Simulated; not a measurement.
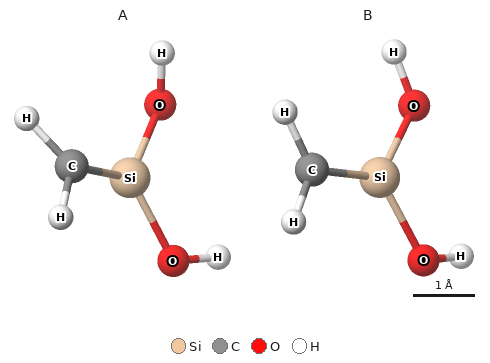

Two geometries of CH4O2Si, drawn at one scale. One is the start of a relaxation, the other its converged end. A ball-and-stick model, seen from a free direction.

Method: RKS PBE0-D4/def2-TZVP. (force threshold 0.005 eV/Å; at most 200 steps)

### Which one is relaxed?

Structure B is the relaxed one. It is one of the separated products of a reaction. The largest moves after the best rigid fit, 0.31 Å, are those of H atoms. By element the largest moves are H 0.31 Å, O 0.17 Å, Si 0.12 Å, C 0.11 Å. Some distances before and after: C–Si 1.701 → 1.682 Å, O–Si 1.617 → 1.631 Å, H–O 0.967 → 0.959 Å. Among the angles between lasting bonds that change: Si–O–H 113.1° → 117.2°, O–Si–O 109.7° → 106.6°, C–Si–O 124.9° → 127.9°. Among other motions, groups turn about O–Si by about 30°. After 7 accepted moves (8 points after the start) the energy has fallen by 9.17 kJ/mol. Largest force component: 0.95 eV/Å at the start, 0.0024 eV/Å at the end. The line search rejected the trial step at point 4 of the run, counted from 0. The run took 17 s on 4 threads of Arm Neoverse V1 (shared host).
